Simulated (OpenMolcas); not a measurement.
# Run report: Si₂NH₆, single-point calculation (part 1 of 2)

System: Si₂NH₆, multiplicity 4, SMILES N[SiH][SiH3].
Method: CASPT2/ANO-R1, sfX2C (OpenMolcas 26.06).

The geometry is that of the parent species in another charge or spin state. The geometry comes from this level: PBE0-D4/def2-TZVP.

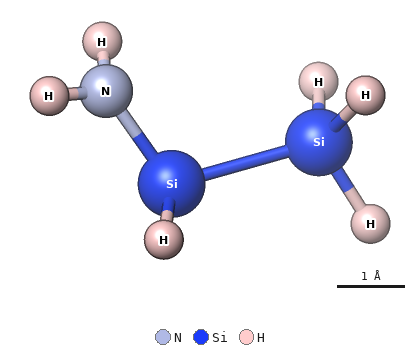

**Figure 1.** The input geometry (ball-and-stick view, seen at a tilt). Bond lengths as drawn: H–N 1.01 Å, H–Si 1.49 Å, N–Si 1.73 Å and Si–Si 2.34 Å.

**Input**
```
&GATEWAY
  Coord
  9
  angstrom
  N       -0.800100       0.840300      -1.401300
  Si      -0.412600       0.902100       0.278900
  Si       0.627800      -1.077000       0.962500
  H       -1.356700       0.089900      -1.777700
  H       -0.920900       1.689300      -1.930000
  H        0.461600       2.102100       0.448200
  H        1.938500      -1.353900       0.307200
  H       -0.282400      -2.217000       0.659800
  H        0.833300      -1.021900       2.435300
  Basis
  ANO-R1
  Group
  NoSym
  RICD

&SEWARD

&RASSCF
  FileOrb
  $CurrDir/step2.RasOrb
  Spin
  4
  Nactel
  3 0 0
  Inactive
  19
  Ras2
  3
  OrbListing
  Few
  OrbAppear
  Compact

&CASPT2
  IPEA
  0.25
  Imaginary
  0.1
```

Command:
```bash
export MOLCAS_MEM=1860
pymolcas step9.inp > step9.log
```

**What the program printed**
```
--- Start Module: gateway ---

                                              &GATEWAY

                       available to each process: 1.9 GB of memory, 1 thread

++    Symmetry information:
      ---------------------

                    Character Table for C1

                             E
                    a        1  x, y, xy, Rz, z, xz, Ry, yz, Rx, I
--

++    Basis set information:
      ----------------------

      Basis set label: N.ANO-R...3S2P1D.

      Electronic valence basis set:
      ------------------
      Associated Effective Charge   7.000000 au
      Associated Actual Charge      7.000000 au
      Nuclear Model: Finite nucleus - Gaussian distribution
        Gaussian exponent, Xi/bohr**(-2):  6.28656E+08

      Shell  nPrim  nBasis  Cartesian Spherical Contaminant
         s      13       3        X
         p       8       2        X
         d       4       1                 X

      Basis set label: SI.ANO-R...4S3P1D.

      Electronic valence basis set:
      ------------------
      Associated Effective Charge  14.000000 au
      Associated Actual Charge     14.000000 au
      Nuclear Model: Finite nucleus - Gaussian distribution
        Gaussian exponent, Xi/bohr**(-2):  4.34677E+08

      Shell  nPrim  nBasis  Cartesian Spherical Contaminant
         s      16       4        X
         p      11       3        X
         d       7       1                 X

      Basis set label: H.ANO-R...2S1P.

      Electronic valence basis set:
      ------------------
      Associated Effective Charge   1.000000 au
      Associated Actual Charge      1.000000 au
      Nuclear Model: Finite nucleus - Gaussian distribution
        Gaussian exponent, Xi/bohr**(-2):  2.12482E+09

      Shell  nPrim  nBasis  Cartesian Spherical Contaminant
         s       7       2        X
         p       4       1        X
--

++    Molecular structure info:
      -------------------------

                    ************************************************
                    **** Cartesian Coordinates / bohr, angstrom ****
                    ************************************************

     Center  Label                x              y              z                     x              y              z
        1      N1              -1.511970       1.587937      -2.648073             -0.800100       0.840300      -1.401300
        2      SI2             -0.779701       1.704722       0.527045             -0.412600       0.902100       0.278900
        3      SI3              1.186370      -2.035235       1.818861              0.627800      -1.077000       0.962500
        4      H4              -2.563791       0.169886      -3.359366             -1.356700       0.089900      -1.777700
        5      H5              -1.740249       3.192314      -3.647171             -0.920900       1.689300      -1.930000
        6      H6               0.872298       3.972393       0.846975              0.461600       2.102100       0.448200
        7      H7               3.663234      -2.558500       0.580524              1.938500      -1.353900       0.307200
        8      H8              -0.533659      -4.189523       1.246841             -0.282400      -2.217000       0.659800
        9      H9               1.574709      -1.931111       4.602050              0.833300      -1.021900       2.435300

                    ***************************************
                    *    InterNuclear Distances / bohr    *
                    ***************************************

               1 N1            2 SI2           3 SI3           4 H4            5 H5            6 H6
    1 N1       0.000000
    2 SI2      3.260557        0.000000
    3 SI3      6.353103        4.418315        0.000000
    4 H4       1.903453        4.543444        6.763158        0.000000
    5 H5       1.903769        4.534276        8.109863        3.145811        0.000000
    6 H6       4.856514        2.823790        6.093833        6.630164        5.256546        0.000000
    7 H7       7.375603        6.157726        2.818181        7.857651        8.952257        7.107242
    8 H8       7.036085        5.943128        2.815433        6.659057        8.938610        8.291772
    9 H9       8.629923        5.947117        2.812079        9.215504       10.260998        7.031738

               7 H7            8 H8            9 H9
    7 H7       0.000000
    8 H8       4.551716        0.000000
    9 H9       4.574738        4.561037        0.000000

                    *******************************************
                    *    InterNuclear Distances / angstrom    *
                    *******************************************

               1 N1            2 SI2           3 SI3           4 H4            5 H5            6 H6
    1 N1       0.000000
    2 SI2      1.725412        0.000000
    3 SI3      3.361917        2.338071        0.000000
    4 H4       1.007264        2.404287        3.578909        0.000000
    5 H5       1.007431        2.399436        4.291555        1.664691        0.000000
    6 H6       2.569956        1.494285        3.224718        3.508532        2.781644        0.000000
    7 H7       3.903001        3.258529        1.491317        4.158090        4.737330        3.760991
    8 H8       3.723336        3.144968        1.489863        3.523821        4.730108        4.387817
    9 H9       4.566759        3.147079        1.488088        4.876635        5.429886        3.721035

               7 H7            8 H8            9 H9
    7 H7       0.000000
    8 H8       2.408665        0.000000
    9 H9       2.420847        2.413597        0.000000

                    **************************************
                    *    Valence Bond Angles / degree    *
                    **************************************
                          Atom centers                 Phi
                      4 H4       1 N1       5 H5       111.44
                      7 H7       3 SI3      8 H8       107.79
                      7 H7       3 SI3      9 H9       108.69
                      8 H8       3 SI3      9 H9       108.29
--

            Nuclear Potential Energy            142.94316390 au

--- Stop Module: gateway /rc=_RC_ALL_IS_WELL_ ---

--- Start Module: seward ---

                                              &SEWARD

                       available to each process: 1.9 GB of memory, 1 thread

               SEWARD will generate:
                  Multipole Moment integrals up to order  2
                  Kinetic Energy integrals
                  Nuclear Attraction integrals (finite nuclei - Gaussian type)
                  One-Electron Hamiltonian integrals
                  Velocity integrals
                  Relativistic X2C integrals
                  Orbital angular momentum around ( -0.1120   0.1531   0.3792 )
                  Velocity quadrupole around ( -0.1120   0.1531   0.3792 )
                  Atomic mean-field integrals
                  RI decomposed two-electron repulsion integrals stored Cholesky style
                   - acCD auxiliary basis
                   - CD Threshold:   1.00E-04

                   Integrals are discarded if absolute value <: 1.00E-14
                   Integral cutoff threshold is set to       <: 1.00E-16

            Nuclear Potential Energy            142.94316390 au

      Basis set specifications :
      Symmetry species         a
      Basis functions           80

--- Stop Module: seward /rc=_RC_ALL_IS_WELL_ ---
--- Module seward spent 1 second ---

--- Start Module: rasscf ---

                                              &RASSCF

                       available to each process: 1.9 GB of memory, 1 thread

      Header of the ONEINT file:
      --------------------------

      OrdInt status: non-squared

      Cartesian coordinates in angstrom:
      -----------------------------------------------------
      No.  Label        X            Y            Z
      -----------------------------------------------------
       1   N1        -0.80010000   0.84030000  -1.40130000
       2   SI2       -0.41260000   0.90210000   0.27890000
       3   SI3        0.62780000  -1.07700000   0.96250000
       4   H4        -1.35670000   0.08990000  -1.77770000
       5   H5        -0.92090000   1.68930000  -1.93000000
       6   H6         0.46160000   2.10210000   0.44820000
       7   H7         1.93850000  -1.35390000   0.30720000
       8   H8        -0.28240000  -2.21700000   0.65980000
       9   H9         0.83330000  -1.02190000   2.43530000
      -----------------------------------------------------
      Nuclear repulsion energy =  142.94316390

++    Wave function specifications:
      -----------------------------

      Number of closed shell electrons          38
      Number of electrons in active shells       3
      Max number of holes in RAS1 space          0
      Max nr of electrons in RAS3 space          0
      Number of inactive orbitals               19
      Number of active orbitals                  3
      Number of secondary orbitals              58
      Spin quantum number                      1.5
      State symmetry                             1
--

++    Orbital specifications:
      -----------------------

      Symmetry species                           1
                                                 a
      Frozen orbitals                            0
      Inactive orbitals                         19
      Active orbitals                            3
      RAS1 orbitals                              0
      RAS2 orbitals                              3
      RAS3 orbitals                              0
      Secondary orbitals                        58
      Deleted orbitals                           0
      Number of basis functions                 80
--

++    CI expansion specifications:
      ----------------------------

      Number of CSFs                             1
      Number of determinants                     1
      Number of root(s) required                 1
      Root chosen for geometry opt.              1
      CI root used                               1

      highest root included in the CI            1
      max. size of the explicit Hamiltonian      1
--

++    Optimization specifications:
      ----------------------------

      RASSCF algorithm: LK RI/DF
      Maximum number of macro iterations       200
      Maximum number of SX iterations          100
      Threshold for RASSCF energy            1.000E-08
      Threshold for max MO rotation          1.000E-01
      Threshold for max BLB element          1.000E-04
      Level shift parameter                  5.000E-01
      Make Quasi-Newton update
--

      The MO-coefficients are taken from the file:
      step2.RasOrb
      Title: RASSCF average (pseudo-natural) orbitals

      Total molecular charge    0.00

      ************************************************************************************************************************
      *                                            Wave function control section                                             *
      ************************************************************************************************************************

                                         RASSCF iterations: Energy and convergence statistics
                                         ----------------------------------------------------

          iter iter root      energy       change     param      element    value   shift minimum  type update hh:mm:ss
 Nr of preliminary CI iterations:   1
        1   1    5    1  -636.80750732    0.00E+00  -3.06E-02   13  20 1  1.88E-02*  0.39   0.00    SX    NO    0:00:00
        2   1    5    1  -636.81476217   -7.25E-03*  2.33E-02   13  20 1  1.70E-02*  0.39   0.00    SX    NO    0:00:00
        3   1    5    1  -636.81846868   -3.71E-03*  2.02E-02   13  20 1  1.23E-02*  0.39   0.00    SX    NO    0:00:00
        4   1    5    1  -636.82082883   -2.36E-03*  1.73E-02   16  20 1 -9.29E-03*  0.39   0.00    SX    NO    0:00:00
        5   1    5    1  -636.82239760   -1.57E-03*  2.34E-02   16  20 1 -7.83E-03*  0.39   2.50    LS   YES    0:00:00
        6   1    5    1  -636.82398703   -1.59E-03*  3.05E-02   22  25 1 -5.70E-03*  0.39   2.50    LS   YES    0:00:00
        7   1    5    1  -636.82506694   -1.08E-03* -1.65E-02   22  24 1 -3.41E-03*  0.39   1.39    QN   YES    0:00:00
        8   1    5    1  -636.82536679   -3.00E-04* -1.41E-02   22  24 1 -2.26E-03*  0.39   1.61    QN   YES    0:00:00
        9   1    5    1  -636.82554667   -1.80E-04* -1.01E-02   22  27 1  1.74E-03*  0.39   1.62    QN   YES    0:00:00
       10   1    5    1  -636.82563986   -9.32E-05*  7.16E-03   22  27 1  1.63E-03*  0.39   1.56    QN   YES    0:00:00
       11   1    5    1  -636.82568926   -4.94E-05* -8.80E-03   22  27 1  1.29E-03*  0.39   1.83    QN   YES    0:00:00
       12   1    4    1  -636.82572937   -4.01E-05* -7.64E-03   22  27 1  7.92E-04*  0.39   1.70    QN   YES    0:00:00
       13   1    4    1  -636.82575409   -2.47E-05*  4.37E-03   22  26 1  5.60E-04*  0.39   1.58    QN   YES    0:00:00
       14   1    4    1  -636.82576557   -1.15E-05*  2.24E-03   22  26 1  4.07E-04*  0.39   1.51    QN   YES    0:00:00
       15   1    4    1  -636.82577046   -4.89E-06*  1.42E-03   22  26 1  2.40E-04*  0.39   1.56    QN   YES    0:00:00
       16   1    4    1  -636.82577279   -2.33E-06*  8.77E-04   13  20 1 -1.68E-04*  0.39   1.53    QN   YES    0:00:00
       17   1    4    1  -636.82577377   -9.86E-07*  4.20E-04   16  21 1  8.77E-05   0.39   1.47    QN   YES    0:00:00
       18   1    4    1  -636.82577412   -3.42E-07* -2.15E-04   16  25 1 -5.47E-05   0.39   1.44    QN   YES    0:00:00
       19   1    4    1  -636.82577423   -1.11E-07* -1.20E-04   13  20 1  3.70E-05   0.39   1.45    QN   YES    0:00:00
       20   1    3    1  -636.82577426   -3.70E-08* -6.76E-05   13  20 1  2.31E-05   0.39   1.44    QN   YES    0:00:00
       21   1    3    1  -636.82577428   -1.25E-08*  5.36E-05   22  23 1 -1.23E-05   0.39   1.49    QN   YES    0:00:00
       22   1    3    1  -636.82577428   -5.10E-09  -5.22E-05   22  23 1 -9.02E-06   0.39   1.60    QN   YES    0:00:00
      Convergence after 22 iterations
       23   1    3    1  -636.82577428   -2.71E-09  -5.22E-05   13  20 1 -6.74E-06   0.39   1.60    QN   YES    0:00:00

      ************************************************************************************************************************
                                                      Wave function printout:
                       occupation of active orbitals, and spin coupling of open shells (u,d: Spin up or down)
      ************************************************************************************************************************

      Note: transformation to natural orbitals
      has been made, which may change the order of the CSFs.

      printout of CI-coefficients larger than  0.05 for root  1
      energy=    -636.825774
      conf/sym  111     Coeff  Weight
             1  uuu   1.00000 1.00000

      Natural orbitals and occupation numbers for root  1
      sym 1:   1.000000   1.000000   1.000000

      ************************************************************************************************************************
      *                                                    Final results                                                     *
      ************************************************************************************************************************

++    Final optimization conditions:
      ------------------------------

      Average CI energy                            -636.82577428
      RASSCF energy for state  1                   -636.82577428
      Super-CI energy                                -0.00000000
      RASSCF energy change                           -0.00000000
      Max change in MO coefficients               9.755E-05
      Max non-diagonal density matrix element    -5.221E-05
      Maximum BLB matrix element                 -6.741E-06
      (orbital pair  13,  20 in symmetry   1)
      Norm of electronic gradient            2.162E-05
--

      Final state energy(ies):
      ------------------------

::    RASSCF root number  1 Total energy:   -636.82577428

++    Molecular orbitals:
      -------------------

      Pseudonatural active orbitals and approximate occupation numbers

      MOLECULAR ORBITALS FOR SYMMETRY SPECIES 1: a
```

Cost: the OpenMolcas run behind this (9 atoms in its input) took 6.3 s (wall time) on one thread of Intel Xeon 6975P-C (Granite Rapids). The host was shared with other jobs, which can slow a run.
